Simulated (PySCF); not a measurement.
# C3H6F2Si: core binding energies at several levels of theory, part 2 of 4

PySCF 2.14.0. Atoms count from 0. Earlier steps stand in the parts before.

**5. X-ray photoelectron lines: PBE0, X2C**

Job settings and geometry (Å):

```
{"job": {"kind": "xps", "xc": "PBE0"}, "charge": 0, "multiplicity": 1}
F     -1.168566    -0.647517     1.483033
C     -1.482882    -0.259275     0.217887
F     -2.096213    -1.298020    -0.390157
C     -0.245428     0.130914    -0.522702
C      0.762242     1.046704     0.188608
Si     1.416337    -0.656128    -0.183903
H     -2.218572     0.562570     0.304552
H     -0.459755     0.384270    -1.567622
H      0.536649     1.253984     1.241250
H      1.112479     1.929160    -0.356192
H      1.571053    -1.630165     0.919684
H      2.316005    -0.843443    -1.347799
```

Method: delta-SCF UKS PBE0, pcX-2 on the ionised atom, pcseg-1 elsewhere, spin-free X2C.

The program printed:

```text
ground state, core basis on atom 0 (F), 149 functions
  cycle   1  E = -607.28323206  |g| = 6.78e-01
  cycle   2  E = -607.21312046  |g| = 9.56e-01
  cycle   3  E = -607.36592084  |g| = 4.70e-02
  cycle   4  E = -607.36609733  |g| = 3.27e-02
  cycle   5  E = -607.36630760  |g| = 5.34e-03
  cycle   6  E = -607.36631282  |g| = 1.27e-03
  cycle   7  E = -607.36631387  |g| = 3.24e-04
  E(ground) = -607.36663573 Eh
hole in F 1s of atom 0
  cycle   1  E = -581.03281373  |g| = 2.60e+00
  cycle   2  E = -581.00539866  |g| = 2.09e+00
  cycle   3  E = -581.88171280  |g| = 3.88e-01
  cycle   4  E = -581.90714379  |g| = 2.69e-01
  cycle   5  E = -581.93342927  |g| = 3.51e-02
  cycle   6  E = -581.93374516  |g| = 1.58e-02
  cycle   7  E = -581.93385283  |g| = 2.73e-03
  cycle   8  E = -581.93385690  |g| = 1.14e-03
  cycle   9  E = -581.93385675  |g| = 2.13e-04
  E(ion) = -581.93407681 Eh   <S^2> = 0.7555   hole on atom = 1.000   binding energy = 692.055 eV
ground state, core basis on atom 1 (C), 149 functions
  cycle   1  E = -607.32341357  |g| = 9.59e-02
  cycle   2  E = -607.32235283  |g| = 1.12e-01
  cycle   3  E = -607.32432181  |g| = 1.54e-02
  cycle   4  E = -607.32435522  |g| = 4.20e-03
  cycle   5  E = -607.32435923  |g| = 3.48e-04
  E(ground) = -607.32424224 Eh
hole in C 1s of atom 1
  cycle   1  E = -595.94492338  |g| = 1.51e+00
  cycle   2  E = -593.35596049  |g| = 2.68e+00
  cycle   3  E = -596.33458287  |g| = 5.50e-01
  cycle   4  E = -596.44216635  |g| = 3.24e-01
  cycle   5  E = -596.48054441  |g| = 9.16e-02
  cycle   6  E = -596.48367608  |g| = 2.19e-02
  cycle   7  E = -596.48388731  |g| = 6.93e-03
  cycle   8  E = -596.48391303  |g| = 3.03e-03
  cycle   9  E = -596.48391905  |g| = 1.49e-03
  cycle  10  E = -596.48392066  |g| = 8.11e-04
  cycle  11  E = -596.48392111  |g| = 1.78e-04
  E(ion) = -596.48379255 Eh   <S^2> = 0.7656   hole on atom = 1.000   binding energy = 294.984 eV
ground state, core basis on atom 2 (F), 149 functions
  cycle   1  E = -607.36715620  |g| = 1.11e-01
  cycle   2  E = -607.36697979  |g| = 4.92e-02
  cycle   3  E = -607.36700987  |g| = 4.74e-02
  cycle   4  E = -607.36733217  |g| = 1.71e-03
  cycle   5  E = -607.36733199  |g| = 6.41e-04
  cycle   6  E = -607.36733262  |g| = 5.31e-05
  E(ground) = -607.36753125 Eh
hole in F 1s of atom 2
  cycle   1  E = -581.03636587  |g| = 2.60e+00
  cycle   2  E = -581.01890418  |g| = 2.08e+00
  cycle   3  E = -581.87853374  |g| = 4.02e-01
  cycle   4  E = -581.90292169  |g| = 2.89e-01
  cycle   5  E = -581.93606517  |g| = 2.74e-02
  cycle   6  E = -581.93622970  |g| = 1.46e-02
  cycle   7  E = -581.93631837  |g| = 2.45e-03
  cycle   8  E = -581.93632119  |g| = 1.02e-03
  cycle   9  E = -581.93632095  |g| = 1.93e-04
  E(ion) = -581.93643931 Eh   <S^2> = 0.7555   hole on atom = 1.000   binding energy = 692.015 eV
ground state, core basis on atom 3 (C), 149 functions
  cycle   1  E = -607.31869878  |g| = 8.64e-02
  cycle   2  E = -607.31791294  |g| = 9.44e-02
  cycle   3  E = -607.31933216  |g| = 1.76e-02
  cycle   4  E = -607.31938711  |g| = 3.70e-03
  cycle   5  E = -607.31938998  |g| = 5.07e-04
  cycle   6  E = -607.31939007  |g| = 1.19e-04
  E(ground) = -607.31964394 Eh
hole in C 1s of atom 3
  cycle   1  E = -596.08077256  |g| = 1.53e+00
  cycle   2  E = -595.47340236  |g| = 1.81e+00
  cycle   3  E = -596.61877053  |g| = 3.04e-01
  cycle   4  E = -596.64866375  |g| = 1.48e-01
  cycle   5  E = -596.65529630  |g| = 3.31e-02
  cycle   6  E = -596.65571189  |g| = 4.36e-03
  cycle   7  E = -596.65572424  |g| = 2.18e-03
  cycle   8  E = -596.65572857  |g| = 9.54e-04
  cycle   9  E = -596.65572981  |g| = 4.83e-04
  E(ion) = -596.65594653 Eh   <S^2> = 0.7649   hole on atom = 1.000   binding energy = 290.174 eV
ground state, core basis on atom 4 (C), 149 functions
  cycle   1  E = -607.31791794  |g| = 6.05e-02
  cycle   2  E = -607.31785267  |g| = 2.66e-02
  cycle   3  E = -607.31790205  |g| = 2.26e-02
  cycle   4  E = -607.31802072  |g| = 2.13e-03
  cycle   5  E = -607.31802113  |g| = 2.49e-04
  E(ground) = -607.31831143 Eh
hole in C 1s of atom 4
  cycle   1  E = -596.08603185  |g| = 1.52e+00
  cycle   2  E = -595.58877028  |g| = 1.71e+00
  cycle   3  E = -596.63044565  |g| = 2.66e-01
  cycle   4  E = -596.65778267  |g| = 8.41e-02
  cycle   5  E = -596.65996413  |g| = 3.30e-02
  cycle   6  E = -596.66032595  |g| = 6.26e-03
  cycle   7  E = -596.66034593  |g| = 2.34e-03
  cycle   8  E = -596.66035205  |g| = 9.58e-04
  cycle   9  E = -596.66035209  |g| = 5.11e-04
  cycle  10  E = -596.66035286  |g| = 1.18e-04
  E(ion) = -596.66063462 Eh   <S^2> = 0.7653   hole on atom = 1.000   binding energy = 290.010 eV
ground state, core basis on atom 5 (Si), 160 functions
  cycle   1  E = -607.38383297  |g| = 2.08e-01
  cycle   2  E = -607.38387101  |g| = 2.78e-02
  cycle   3  E = -607.38383555  |g| = 2.50e-02
  cycle   4  E = -607.38396803  |g| = 5.98e-03
  cycle   5  E = -607.38397794  |g| = 7.27e-04
  cycle   6  E = -607.38397763  |g| = 1.36e-04
  E(ground) = -607.38430988 Eh
hole in Si 1s of atom 5
  cycle   1  E = -538.52179664  |g| = 4.39e+00
  cycle   2  E = -538.92162977  |g| = 1.91e+00
  cycle   3  E = -539.39712382  |g| = 6.04e-01
  cycle   4  E = -539.55963334  |g| = 2.75e-01
  cycle   5  E = -539.60037932  |g| = 8.40e-02
  cycle   6  E = -539.60374370  |g| = 1.46e-02
  cycle   7  E = -539.60379820  |g| = 6.68e-03
  cycle   8  E = -539.60381605  |g| = 1.01e-03
  cycle   9  E = -539.60381624  |g| = 3.88e-04
  E(ion) = -539.60419605 Eh   <S^2> = 0.7523   hole on atom = 1.000   binding energy = 1844.391 eV
hole in Si 2p of atom 5
  cycle   1  E = -603.13171165  |g| = 1.23e+00
  cycle   2  E = -603.15361988  |g| = 9.48e-01
  cycle   3  E = -603.43583244  |g| = 2.05e-01
  cycle   4  E = -603.45716969  |g| = 9.49e-02
  cycle   5  E = -603.46162323  |g| = 3.03e-02
  cycle   6  E = -603.46204528  |g| = 5.32e-03
  cycle   7  E = -603.46205596  |g| = 1.41e-03
  cycle   8  E = -603.46205736  |g| = 5.70e-04
  cycle   9  E = -603.46205709  |g| = 2.32e-04
  E(ion) = -603.46244904 Eh   <S^2> = 0.7528   hole on atom = 1.002   binding energy = 106.719 eV
  2p3/2 = 106.527 eV   2p1/2 = 107.143 eV
```

Wall time 52 s (1 thread of Arm Neoverse V1, shared host); peak memory 0.61 GiB.

Binding energies by hole, beside the orbital energy of the ground state; the difference holds orbital relaxation and, for a density functional, its self-interaction error:

```
       hole  stands for                                       environment  ΔSCF (eV; 2p as the shell's mean)  −ε (eV)   ⟨S²⟩
  F1s on F0          F0                           fluorine of a CF2 group                             692.06    674.8  0.756
  C1s on C1          C1                              sp3 CH bonded to 2 F                             294.98    282.7  0.766
  F1s on F2          F2                           fluorine of a CF2 group                             692.02    674.7  0.756
  C1s on C3          C3                        three-membered-ring carbon                             290.17    278.8  0.765
  C1s on C4          C4                        three-membered-ring carbon                             290.01    278.7  0.765
Si1s on Si5         Si5  silicon bonded to 2 C, 2 H, in a 3-membered ring                            1844.39   1806.8  0.752
Si2p on Si5         Si5  silicon bonded to 2 C, 2 H, in a 3-membered ring                             106.73     99.7  0.753
```

With the spin-orbit splitting: Si5 2p3/2 106.53, 2p1/2 107.14 eV. The table gives each 2p level as the mean over the whole 2p shell (two parts 2p3/2, one part 2p1/2), which differs a little from the single hole in the log.

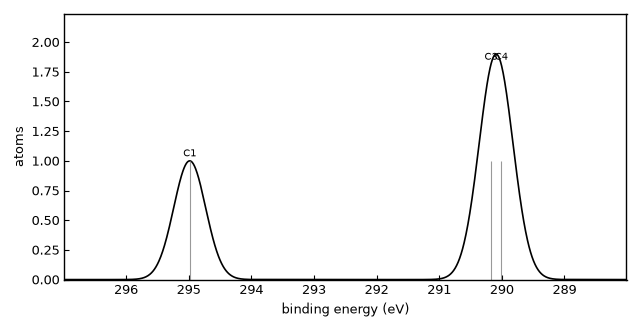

The C1s photoelectron lines, weighted by the number of atoms. Lines are broadened to a width of 0.60 eV (Gaussian).

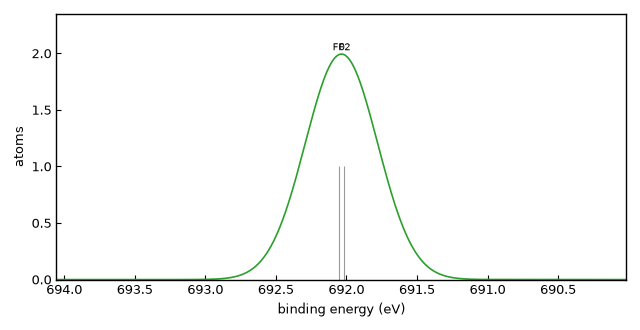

The F1s photoelectron lines, weighted by the number of atoms. Lines are broadened to a width of 0.60 eV (Gaussian).

**6. X-ray photoelectron lines: PBE, X2C**

The job, as its differences from that of step 5:

```diff
@@ -1,2 +1,2 @@
-{"job": {"kind": "xps", "xc": "PBE0"}, "charge": 0, "multiplicity": 1}
+{"job": {"kind": "xps", "xc": "PBE"}, "charge": 0, "multiplicity": 1}
 F     -1.168566    -0.647517     1.483033
```

With the program's defaults for keys left out, this is: delta-SCF UKS PBE, pcX-2 on the ionised atom, pcseg-1 elsewhere, spin-free X2C.

The program printed:

```text
ground state, core basis on atom 0 (F), 149 functions
  cycle   1  E = -607.22384240  |g| = 7.38e-01
  cycle   2  E = -606.95166524  |g| = 1.37e+00
  cycle   3  E = -607.32806925  |g| = 8.63e-02
  cycle   4  E = -607.32922558  |g| = 6.56e-02
  cycle   5  E = -607.33000091  |g| = 9.27e-03
  cycle   6  E = -607.33001876  |g| = 3.13e-03
  cycle   7  E = -607.33002217  |g| = 8.15e-04
  cycle   8  E = -607.33002314  |g| = 2.71e-04
  E(ground) = -607.33043786 Eh
hole in F 1s of atom 0
  cycle   1  E = -581.00337347  |g| = 2.61e+00
  cycle   2  E = -579.70302774  |g| = 2.72e+00
  cycle   3  E = -581.48604181  |g| = 9.09e-01
  cycle   4  E = -581.82398225  |g| = 4.52e-01
  cycle   5  E = -581.89996753  |g| = 1.50e-01
  cycle   6  E = -581.90708426  |g| = 6.70e-02
  cycle   7  E = -581.90877524  |g| = 1.09e-02
  cycle   8  E = -581.90881712  |g| = 5.01e-03
  cycle   9  E = -581.90882933  |g| = 5.20e-04
  cycle  10  E = -581.90882976  |g| = 2.68e-04
  E(ion) = -581.90911258 Eh   <S^2> = 0.7545   hole on atom = 1.000   binding energy = 691.749 eV
ground state, core basis on atom 1 (C), 149 functions
  cycle   1  E = -607.28709236  |g| = 1.06e-01
  cycle   2  E = -607.28429114  |g| = 1.51e-01
  cycle   3  E = -607.28791707  |g| = 2.99e-02
  cycle   4  E = -607.28804351  |g| = 1.16e-02
  cycle   5  E = -607.28807766  |g| = 1.09e-03
  cycle   6  E = -607.28807820  |g| = 4.73e-04
  E(ground) = -607.28792467 Eh
hole in C 1s of atom 1
  cycle   1  E = -595.92865154  |g| = 1.52e+00
  cycle   2  E = -589.09555496  |g| = 3.55e+00
  cycle   3  E = -596.03458788  |g| = 9.72e-01
  cycle   4  E = -596.33291667  |g| = 6.29e-01
  cycle   5  E = -596.45904601  |g| = 1.65e-01
  cycle   6  E = -596.46858566  |g| = 7.43e-02
  cycle   7  E = -596.47110275  |g| = 2.18e-02
  cycle   8  E = -596.47126987  |g| = 7.35e-03
  cycle   9  E = -596.47128908  |g| = 3.23e-03
  cycle  10  E = -596.47129246  |g| = 6.40e-04
  cycle  11  E = -596.47129266  |g| = 1.68e-04
  E(ion) = -596.47112979 Eh   <S^2> = 0.7624   hole on atom = 1.000   binding energy = 294.340 eV
ground state, core basis on atom 2 (F), 149 functions
  cycle   1  E = -607.33083400  |g| = 1.39e-01
  cycle   2  E = -607.33013120  |g| = 8.08e-02
  cycle   3  E = -607.32987230  |g| = 9.09e-02
  cycle   4  E = -607.33107373  |g| = 5.76e-03
  cycle   5  E = -607.33108094  |g| = 1.28e-03
  cycle   6  E = -607.33108225  |g| = 2.62e-04
  E(ground) = -607.33133517 Eh
hole in F 1s of atom 2
  cycle   1  E = -581.00689466  |g| = 2.61e+00
  cycle   2  E = -579.13662879  |g| = 2.80e+00
  cycle   3  E = -581.20247984  |g| = 1.16e+00
  cycle   4  E = -581.84151557  |g| = 4.23e-01
  cycle   5  E = -581.89215783  |g| = 2.13e-01
  cycle   6  E = -581.90914228  |g| = 7.31e-02
  cycle   7  E = -581.91107070  |g| = 1.74e-02
  cycle   8  E = -581.91119591  |g| = 4.49e-03
  cycle   9  E = -581.91120624  |g| = 1.22e-03
  cycle  10  E = -581.91120764  |g| = 4.55e-04
  E(ion) = -581.91135406 Eh   <S^2> = 0.7545   hole on atom = 1.000   binding energy = 691.713 eV
ground state, core basis on atom 3 (C), 149 functions
  cycle   1  E = -607.28234690  |g| = 9.06e-02
  cycle   2  E = -607.28067216  |g| = 1.12e-01
  cycle   3  E = -607.28262107  |g| = 3.74e-02
  cycle   4  E = -607.28287019  |g| = 8.93e-03
  cycle   5  E = -607.28289549  |g| = 1.26e-03
  cycle   6  E = -607.28289655  |g| = 3.36e-04
  E(ground) = -607.28320899 Eh
hole in C 1s of atom 3
  cycle   1  E = -596.05712522  |g| = 1.54e+00
  cycle   2  E = -594.66726081  |g| = 2.30e+00
  cycle   3  E = -596.55940622  |g| = 4.32e-01
  cycle   4  E = -596.59852800  |g| = 3.27e-01
  cycle   5  E = -596.63099831  |g| = 7.00e-02
  cycle   6  E = -596.63296445  |g| = 8.25e-03
  cycle   7  E = -596.63298954  |g| = 3.92e-03
  cycle   8  E = -596.63299556  |g| = 1.24e-03
  cycle   9  E = -596.63299632  |g| = 4.54e-04
  E(ion) = -596.63327097 Eh   <S^2> = 0.7621   hole on atom = 1.000   binding energy = 289.800 eV
ground state, core basis on atom 4 (C), 149 functions
  cycle   1  E = -607.28189540  |g| = 7.45e-02
  cycle   2  E = -607.28163543  |g| = 3.99e-02
  cycle   3  E = -607.28156871  |g| = 4.32e-02
  cycle   4  E = -607.28201099  |g| = 3.94e-03
  cycle   5  E = -607.28201601  |g| = 8.40e-04
  cycle   6  E = -607.28201710  |g| = 1.86e-04
  E(ground) = -607.28238436 Eh
hole in C 1s of atom 4
  cycle   1  E = -596.06253539  |g| = 1.53e+00
  cycle   2  E = -594.86908545  |g| = 2.16e+00
  cycle   3  E = -596.57462906  |g| = 3.85e-01
  cycle   4  E = -596.61536893  |g| = 2.53e-01
  cycle   5  E = -596.63500113  |g| = 8.22e-02
  cycle   6  E = -596.63736191  |g| = 1.67e-02
  cycle   7  E = -596.63747177  |g| = 4.28e-03
  cycle   8  E = -596.63748006  |g| = 1.84e-03
  cycle   9  E = -596.63748062  |g| = 5.43e-04
  cycle  10  E = -596.63748092  |g| = 2.04e-04
  E(ion) = -596.63784296 Eh   <S^2> = 0.7623   hole on atom = 1.000   binding energy = 289.653 eV
ground state, core basis on atom 5 (Si), 160 functions
  cycle   1  E = -607.34869885  |g| = 2.67e-01
  cycle   2  E = -607.34871446  |g| = 4.30e-02
  cycle   3  E = -607.34853225  |g| = 4.23e-02
  cycle   4  E = -607.34884629  |g| = 1.58e-02
  cycle   5  E = -607.34891855  |g| = 2.40e-03
  cycle   6  E = -607.34891986  |g| = 4.03e-04
  E(ground) = -607.34934417 Eh
hole in Si 1s of atom 5
  cycle   1  E = -538.52067093  |g| = 4.42e+00
  cycle   2  E = -538.25479399  |g| = 2.42e+00
  cycle   3  E = -538.92518547  |g| = 1.01e+00
  cycle   4  E = -539.46041911  |g| = 4.96e-01
  cycle   5  E = -539.57773440  |g| = 2.56e-01
  cycle   6  E = -539.61010143  |g| = 5.66e-02
  cycle   7  E = -539.61095732  |g| = 2.73e-02
  cycle   8  E = -539.61123123  |g| = 5.35e-03
  cycle   9  E = -539.61124201  |g| = 1.65e-03
  cycle  10  E = -539.61124392  |g| = 4.65e-04
  E(ion) = -539.61173431 Eh   <S^2> = 0.7517   hole on atom = 1.000   binding energy = 1843.234 eV
hole in Si 2p of atom 5
  cycle   1  E = -603.10592608  |g| = 1.23e+00
  cycle   2  E = -602.72846913  |g| = 1.33e+00
  cycle   3  E = -603.33951744  |g| = 3.82e-01
  cycle   4  E = -603.41746973  |g| = 1.93e-01
  cycle   5  E = -603.43496222  |g| = 8.84e-02
  cycle   6  E = -603.43857325  |g| = 1.94e-02
  cycle   7  E = -603.43871401  |g| = 4.93e-03
  cycle   8  E = -603.43872175  |g| = 1.61e-03
  cycle   9  E = -603.43872301  |g| = 5.05e-04
  cycle  10  E = -603.43872439  |g| = 1.75e-04
  E(ion) = -603.43918334 Eh   <S^2> = 0.7519   hole on atom = 1.002   binding energy = 106.401 eV
  2p3/2 = 106.180 eV   2p1/2 = 106.803 eV
```

Run time: 27 s. Hardware: 1 thread of Arm Neoverse V1, shared host; peak memory 0.58 GiB.

The holes in one table. −ε is the ground-state orbital energy:

```
       hole  stands for                                       environment  ΔSCF (eV; 2p as the shell's mean)  −ε (eV)   ⟨S²⟩
  F1s on F0          F0                           fluorine of a CF2 group                             691.75    660.7  0.755
  C1s on C1          C1                              sp3 CH bonded to 2 F                             294.34    273.2  0.762
  F1s on F2          F2                           fluorine of a CF2 group                             691.71    660.7  0.755
  C1s on C3          C3                        three-membered-ring carbon                             289.80    269.6  0.762
  C1s on C4          C4                        three-membered-ring carbon                             289.65    269.4  0.762
Si1s on Si5         Si5  silicon bonded to 2 C, 2 H, in a 3-membered ring                            1843.23   1783.6  0.752
Si2p on Si5         Si5  silicon bonded to 2 C, 2 H, in a 3-membered ring                             106.39     94.2  0.752
```

With the spin-orbit splitting: Si5 2p3/2 106.18, 2p1/2 106.80 eV. The table gives each 2p level as the mean over the whole 2p shell (two parts 2p3/2, one part 2p1/2), which differs a little from the single hole in the log.

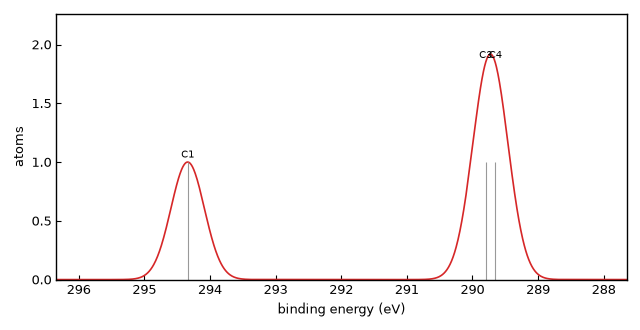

The C1s photoelectron lines, weighted by the number of atoms. Lines are broadened to a width of 0.60 eV (Gaussian).

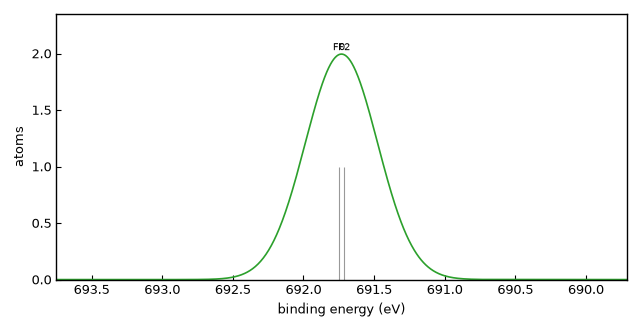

The F1s photoelectron lines, weighted by the number of atoms. Lines are broadened to a width of 0.60 eV (Gaussian).

(Part 2 of 4 ends here.)
